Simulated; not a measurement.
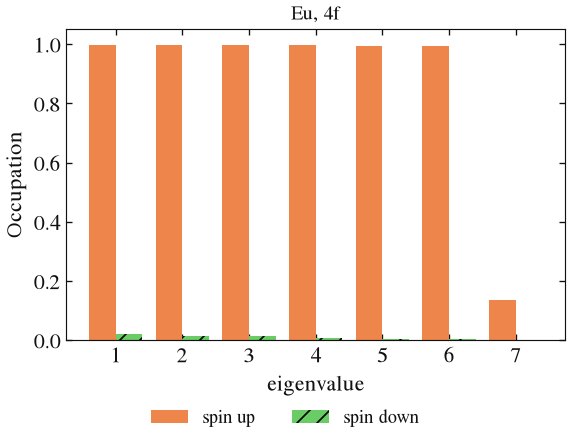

Eigenvalues of the local occupation matrix of the f shell (Löwdin-orthogonalised atomic projectors).

The material is EuCuO₂, space group R-3m (No. 166), 4 atoms in the cell, NaFeO2 type; a = 6.58 Å, b = 6.58 Å, c = 6.58 Å, α = 30.44°, β = 30.44°, γ = 30.44°.

Method: DFT LDA+U, scalar-relativistic, plane waves, PAW, Ueff = 6 eV on Eu f, spin-polarised, 10×10×10 k mesh, 420 eV cutoff.

> How many states of the shell are filled, counting eigenvalues over 0.6?

Counting eigenvalues over 0.6 as filled, Eu has 6 filled f states (f⁶), 6 up and 0 down; the eigenvalues sum to 6.2. The small eigenvalues come from mixing with neighbours' orbitals.

The cell is at −14 GPa in this functional. Spin-orbit coupling is left out, which matters for Eu. Open shells can settle in several states, and this one need not be the lowest.

The LDA+U single point behind this (4 atoms in its input) took 9.6 s on 4 threads of Arm Neoverse V1, with a peak memory of 0.82 GiB. The host was shared, so the time is rough. The program was a development build.
